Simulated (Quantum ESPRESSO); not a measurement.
## two Co on Zn sites of ZnO, 3.25 Å apart: which magnetic order is lowest

Does two Co on Zn sites of ZnO, 3.25 Å apart prefer parallel or opposed moments?

Program: Quantum ESPRESSO 7.5. Level of theory: PBE; plane waves with GBRV 1.5 PBE potentials, no spin-orbit coupling. Results are calculated unless marked as measured.

## 1. Set-up

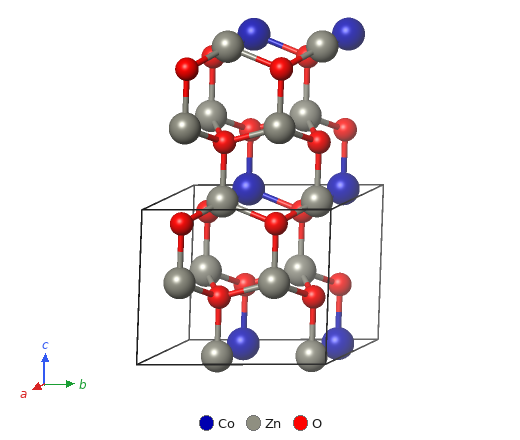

The cell as given, slightly off an axis (cobalt blue, zinc grey, oxygen red). 1×1×2 cells are drawn. Some periodic images of atoms are drawn too.

The cell holds 16 atoms: 2 Co, 6 Zn and 8 O. Its edges and angles: a = 6.500 Å, b = 6.500 Å, c = 5.207 Å, α = 90.0°, β = 90.0°, γ = 120.0°. It derives from ZnO.

The lattice constants of the host were typed from memory of published values.

## 2. Run 1, typed as ferro ++

The signs are those of the starting moments on the seeded atoms, the atoms that are given a moment.

File pw.in:

```
&CONTROL
  calculation = 'scf'
  prefix = 'pwscf'
  outdir = './tmp'
  pseudo_dir = './pseudo'
  disk_io = 'nowf'
/
&SYSTEM
  ibrav = 0
  celldm(1) = 8
  nat = 16
  ntyp = 3
  ecutwfc = 40
  ecutrho = 280
  nbnd = 126
  occupations = 'smearing'
  smearing = 'fd'
  degauss = 0.00367493
  nspin = 2
  starting_magnetization(1) = 0.1588
  starting_magnetization(2) = 0
  starting_magnetization(3) = 0
/
&ELECTRONS
  conv_thr = 3.2d-08
  electron_maxstep = 150
  mixing_beta = 0.3
/
ATOMIC_SPECIES
Co     58.9332 co_pbe_v1.2.uspp.F.UPF
Zn     65.3800 zn_pbe_v1.uspp.F.UPF
O      15.9990 o_pbe_v1.2.uspp.F.UPF
CELL_PARAMETERS alat
   1.5354024762584    0.0000000000000    0.0000000000000
  -0.7677012381292    1.3296975200411    0.0000000000000
   0.0000000000000    0.0000000000000    1.2299754913658
ATOMIC_POSITIONS crystal
Co      0.1666666700    0.3333333300    0.0000000000
Zn      0.3333333300    0.1666666700    0.5000000000
O       0.1666666700    0.3333333300    0.3820000000
O       0.3333333300    0.1666666700    0.8820000000
Co      0.1666666700    0.8333333300    0.0000000000
Zn      0.3333333300    0.6666666700    0.5000000000
O       0.1666666700    0.8333333300    0.3820000000
O       0.3333333300    0.6666666700    0.8820000000
Zn      0.6666666700    0.3333333300    0.0000000000
Zn      0.8333333300    0.1666666700    0.5000000000
O       0.6666666700    0.3333333300    0.3820000000
O       0.8333333300    0.1666666700    0.8820000000
Zn      0.6666666700    0.8333333300    0.0000000000
Zn      0.8333333300    0.6666666700    0.5000000000
O       0.6666666700    0.8333333300    0.3820000000
O       0.8333333300    0.6666666700    0.8820000000
K_POINTS automatic
4 4 5 0 0 0
```

Launch:

```sh
$ OMP_NUM_THREADS=1 mpirun -n 4 pw.x -nk 4 -in pw.in > pw.out
```

The log of the run:

```text
Program PWSCF v.7.5 starts

     Found identity + (  0.0000 -0.5000  0.0000) symmetry
     This is a supercell, fractional translations are disabled
     Message from routine setup:
     using ibrav=0 with symmetry is DISCOURAGED, use correct ibrav instead

     K-points division:     npool     =       4
     Subspace diagonalization in iterative solution of the eigenvalue problem:

     G-vector sticks info
     --------------------
     sticks:   dense  smooth     PW     G-vecs:    dense   smooth      PW
     Sum        2905    1663    475               101633    43977    6555

     Using Slab Decomposition

     bravais-lattice index     =            0
     lattice parameter (alat)  =       8.0000  a.u.
     unit-cell volume          =    1285.7055 (a.u.)^3
     number of atoms/cell      =           16
     number of atomic types    =            3
     number of electrons       =       202.00
     number of Kohn-Sham states=          126
     kinetic-energy cutoff     =      40.0000  Ry
     charge density cutoff     =     280.0000  Ry
     scf convergence threshold =      3.2E-08
     mixing beta               =       0.3000
     number of iterations used =            8  plain     mixing
     Exchange-correlation= SLA  PW   PBE  PBE
                           (   1   4   3   4   0   0   0)

     celldm(1)=   8.000000  celldm(2)=   0.000000  celldm(3)=   0.000000
     celldm(4)=   0.000000  celldm(5)=   0.000000  celldm(6)=   0.000000

     crystal axes: (cart. coord. in units of alat)
               a(1) = (   1.535402   0.000000   0.000000 )
               a(2) = (  -0.767701   1.329698   0.000000 )
               a(3) = (   0.000000   0.000000   1.229975 )

     reciprocal axes: (cart. coord. in units 2 pi/alat)
               b(1) = (  0.651295  0.376025 -0.000000 )
               b(2) = (  0.000000  0.752051  0.000000 )
               b(3) = (  0.000000 -0.000000  0.813024 )

     PseudoPot. # 1 for Co read from file:
     co_pbe_v1.2.uspp.F.UPF
     Pseudo is Ultrasoft + core correction, Zval = 17.0
     Generated by new atomic code, or converted to UPF format
     Using radial grid of  863 points,  6 beta functions with:
                l(1) =   0
                l(2) =   0
                l(3) =   1
                l(4) =   1
                l(5) =   2
                l(6) =   2
     Q(r) pseudized with  8 coefficients,  rinner =    1.200   1.200   1.200
                                                       1.200   1.200

     PseudoPot. # 2 for Zn read from file:
     zn_pbe_v1.uspp.F.UPF
     Pseudo is Ultrasoft, Zval = 20.0
     Generated by new atomic code, or converted to UPF format
     Using radial grid of  943 points,  6 beta functions with:
                l(1) =   0
                l(2) =   0
                l(3) =   1
                l(4) =   1
                l(5) =   2
                l(6) =   2
     Q(r) pseudized with  8 coefficients,  rinner =    1.100   1.100   1.100
                                                       1.100   1.100

     PseudoPot. # 3 for O  read from file:
     o_pbe_v1.2.uspp.F.UPF
     Pseudo is Ultrasoft + core correction, Zval =  6.0
     Generated by new atomic code, or converted to UPF format
     Using radial grid of  737 points,  5 beta functions with:
                l(1) =   0
                l(2) =   0
                l(3) =   1
                l(4) =   1
                l(5) =   2
     Q(r) pseudized with  8 coefficients,  rinner =    0.900   0.900   0.900
                                                       0.900   0.900

     atomic species   valence    mass     pseudopotential
     Co               17.00    58.93320     Co( 1.00)
     Zn               20.00    65.38000     Zn( 1.00)
     O                 6.00    15.99900     O ( 1.00)

     Starting magnetic structure
     atomic species   magnetization
     Co              0.159
     Zn              0.000
     O               0.000

      2 Sym. Ops. (no inversion) found

   Cartesian axes

     site n.     atom                  positions (alat units)
         1        Co     tau(   1) = (   0.0000000   0.4432325   0.0000000  )
         2        Zn     tau(   2) = (   0.3838506   0.2216163   0.6149877  )
         3        O      tau(   3) = (   0.0000000   0.4432325   0.4698506  )
         4        O      tau(   4) = (   0.3838506   0.2216163   1.0848384  )
         5        Co     tau(   5) = (  -0.3838506   1.1080813   0.0000000  )
         6        Zn     tau(   6) = (  -0.0000000   0.8864650   0.6149877  )
         7        O      tau(   7) = (  -0.3838506   1.1080813   0.4698506  )
         8        O      tau(   8) = (  -0.0000000   0.8864650   1.0848384  )
         9        Zn     tau(   9) = (   0.7677012   0.4432325   0.0000000  )
        10        Zn     tau(  10) = (   1.1515518   0.2216163   0.6149877  )
        11        O      tau(  11) = (   0.7677012   0.4432325   0.4698506  )
        12        O      tau(  12) = (   1.1515518   0.2216163   1.0848384  )
        13        Zn     tau(  13) = (   0.3838506   1.1080813   0.0000000  )
        14        Zn     tau(  14) = (   0.7677012   0.8864650   0.6149877  )
        15        O      tau(  15) = (   0.3838506   1.1080813   0.4698506  )
        16        O      tau(  16) = (   0.7677012   0.8864650   1.0848384  )

     number of k points=    27  Fermi-Dirac smearing, width (Ry)=  0.0037
                       cart. coord. in units 2pi/alat
        k(    1) = (   0.0000000   0.0000000   0.0000000), wk =   0.0125000
        k(    2) = (   0.0000000   0.0000000   0.1626049), wk =   0.0250000
        k(    3) = (   0.0000000   0.0000000   0.3252097), wk =   0.0250000
        k(    4) = (   0.0000000   0.1880127   0.0000000), wk =   0.0500000
        k(    5) = (   0.0000000   0.1880127   0.1626049), wk =   0.0500000
        [... 22 further k-points ...]

     Dense  grid:   101633 G-vectors     FFT dimensions: (  72,  72,  54)

     Smooth grid:    43977 G-vectors     FFT dimensions: (  50,  50,  40)

     Check: negative core charge=   -0.000014
     Generating pointlists ...
     new r_m :   0.1924 (alat units)  1.5391 (a.u.) for type    1
     new r_m :   0.1924 (alat units)  1.5391 (a.u.) for type    2
     new r_m :   0.1924 (alat units)  1.5391 (a.u.) for type    3

     Initial potential from superposition of free atoms

     starting charge     199.9991, renormalised to     202.0000
     Starting wfcs are  136 randomized atomic wfcs

     Self-consistent Calculation

     iteration #  1     ecut=    40.00 Ry     beta= 0.30
     Davidson diagonalization with overlap
     ethr =  1.00E-02,  avg # of iterations =  3.6

     total energy              =   -3610.95206772 Ry
     estimated scf accuracy    <      33.95812340 Ry

     total magnetization       =     0.34 Bohr mag/cell
     absolute magnetization    =     0.90 Bohr mag/cell

     iteration #  2     ecut=    40.00 Ry     beta= 0.30
     Davidson diagonalization with overlap
     ethr =  1.00E-02,  avg # of iterations =  3.0

     total energy              =   -3617.41534858 Ry
     estimated scf accuracy    <     111.55644415 Ry

     total magnetization       =     0.05 Bohr mag/cell
     absolute magnetization    =     0.19 Bohr mag/cell

     iteration #  3     ecut=    40.00 Ry     beta= 0.30
     Davidson diagonalization with overlap
     ethr =  1.00E-02,  avg # of iterations =  3.5

     total energy              =   -3624.72878375 Ry
     estimated scf accuracy    <       3.88506945 Ry

     total magnetization       =     4.73 Bohr mag/cell
     absolute magnetization    =     4.73 Bohr mag/cell

     [... further iterations left out ...]

     iteration # 13     ecut=    40.00 Ry     beta= 0.30
     Davidson diagonalization with overlap
     ethr =  1.37E-09,  avg # of iterations =  2.0

     total energy              =   -3624.92725789 Ry
     estimated scf accuracy    <       0.00000066 Ry

     total magnetization       =     6.04 Bohr mag/cell
     absolute magnetization    =     6.09 Bohr mag/cell

     iteration # 14     ecut=    40.00 Ry     beta= 0.30
     Davidson diagonalization with overlap
     ethr =  3.25E-10,  avg # of iterations =  2.0

     total energy              =   -3624.92725823 Ry
     estimated scf accuracy    <       0.00000016 Ry

     total magnetization       =     6.04 Bohr mag/cell
     absolute magnetization    =     6.09 Bohr mag/cell

     iteration # 15     ecut=    40.00 Ry     beta= 0.30
     Davidson diagonalization with overlap
     ethr =  8.09E-11,  avg # of iterations =  2.0

     total energy              =   -3624.92725834 Ry
     estimated scf accuracy    <       0.00000006 Ry

     total magnetization       =     6.04 Bohr mag/cell
     absolute magnetization    =     6.09 Bohr mag/cell

     iteration # 16     ecut=    40.00 Ry     beta= 0.30
     Davidson diagonalization with overlap
     ethr =  3.13E-11,  avg # of iterations =  2.0

     Magnetic moment per site  (integrated on atomic sphere of radius R)
     atom   1 (R=0.192)  charge= 14.2849  magn=  2.3649
     atom   2 (R=0.192)  charge= 17.4199  magn=  0.0085
     atom   3 (R=0.192)  charge=  5.4311  magn=  0.0737
     atom   4 (R=0.192)  charge=  5.4278  magn=  0.1645
     atom   5 (R=0.192)  charge= 14.2849  magn=  2.3649
     atom   6 (R=0.192)  charge= 17.4199  magn=  0.0085
     atom   7 (R=0.192)  charge=  5.4311  magn=  0.0737
     atom   8 (R=0.192)  charge=  5.4278  magn=  0.1645
     atom   9 (R=0.192)  charge= 17.4186  magn=  0.0133
     atom  10 (R=0.192)  charge= 17.4209  magn=  0.0046
     atom  11 (R=0.192)  charge=  5.4329  magn=  0.0026
     atom  12 (R=0.192)  charge=  5.4312  magn=  0.0820
     atom  13 (R=0.192)  charge= 17.4186  magn=  0.0133
     atom  14 (R=0.192)  charge= 17.4209  magn=  0.0046
     atom  15 (R=0.192)  charge=  5.4329  magn=  0.0026
     atom  16 (R=0.192)  charge=  5.4312  magn=  0.0820

     End of self-consistent calculation

     [... lines left out ...]
     the Fermi energy is    10.5734 ev

!    total energy              =   -3624.92725842 Ry
     estimated scf accuracy    <       0.00000001 Ry
     smearing contrib. (-TS)   =      -0.00090995 Ry
     internal energy E=F+TS    =   -3624.92634847 Ry

     The total energy is F=E-TS. E is the sum of the following terms:
     one-electron contribution =   -2867.10596889 Ry
     hartree contribution      =    1520.43032602 Ry
     xc contribution           =    -377.73016245 Ry
     ewald contribution        =   -1900.52054315 Ry

     total magnetization       =     6.04 Bohr mag/cell
     absolute magnetization    =     6.09 Bohr mag/cell

     convergence has been achieved in  16 iterations

=------------------------------------------------------------------------------=
   JOB DONE.
=------------------------------------------------------------------------------=
```

The job ended after 2.6 min (4 MPI ranks of AMD EPYC 9B45 (Zen 5), shared host; peak memory 1.5 GiB).

Spin moment in the atom's sphere by atom:

```csv
atom,spin moment in the atom's sphere (μB)
Co1,2.36
Zn2,0.01
O3,0.07
O4,0.16
Co5,2.36
Zn6,0.01
O7,0.07
O8,0.16
Zn9,0.01
Zn10,0.00
O11,0.00
O12,0.08
Zn13,0.01
Zn14,0.00
O15,0.00
O16,0.08
```

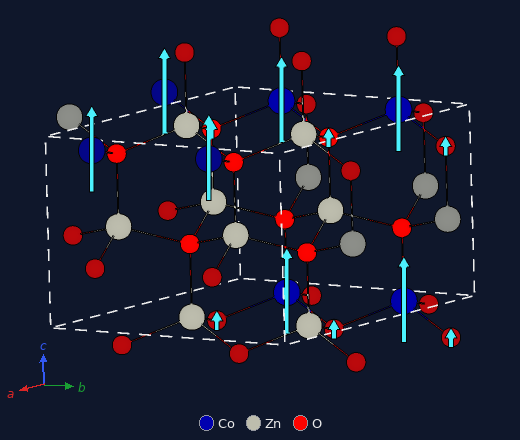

Spin moment in the atom's sphere as arrows, the longest 2.36 μB. Up and down stand for the sign. Arrows give size and sign along the axis of quantisation, drawn up and down the page. Each arrow also spans its atom, so small moments look longer than they are. Some periodic images of atoms are drawn too.

Numbers from this step:

```yaml
smearing_term_ts: 0.01238 eV
magnetization: 6.039 μB
absolute_magnetization: 6.088 μB
final_state: ferromagnetic
```

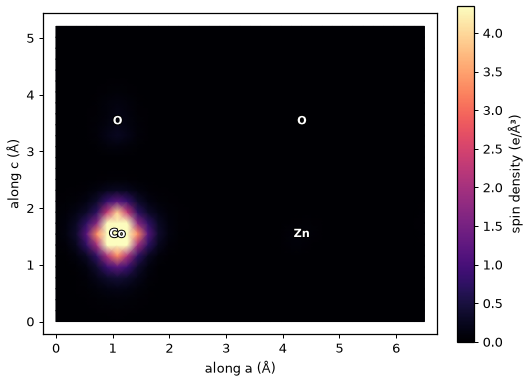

Spin density in the ac plane at fractional y = 0.333, with atoms of Co and O and Zn within 0.2 Å of it. The map starts off the cell's origin, so that atoms lie inside it.

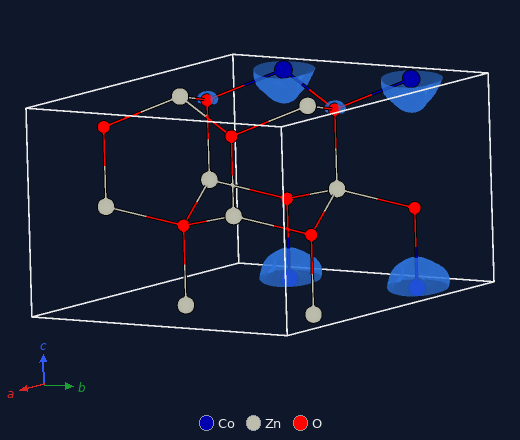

Surface of spin density = 0.33 e/Å³, which holds about 70 % of the integral of its size.

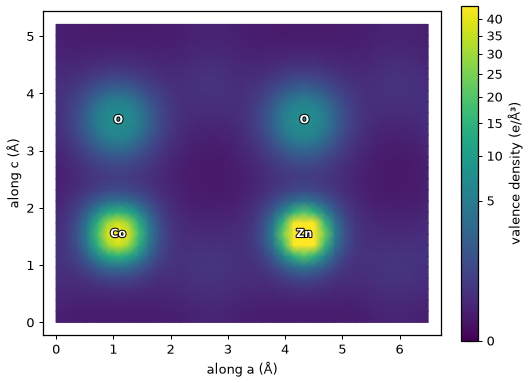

Valence density in the ac plane at fractional y = 0.333, with atoms of Co and O and Zn within 0.2 Å of it. It is the smooth field of the valence electrons, not physical close to the nuclei. The map starts off the cell's origin, so that atoms lie inside it. The colour scale is stretched toward low values.

(Part 1 of 2 ends here.)

[Logs and program files are shortened in this print: banners, set-up blocks, solver, clock and traceback lines can be left out without a mark of their own.]

[Logs are printed without paths, hosts, clocks, repeated set-up lines and the standing remarks that a program may print on its own settings, such as how far it seeks lower states.]

[Hosts, paths, dates, database ids (printed as entryN), source tags and the programs' standing remarks are cut or masked in the printed files.]

[Where a cell is said to come from a database of computed structures, the database is the Materials Project.]
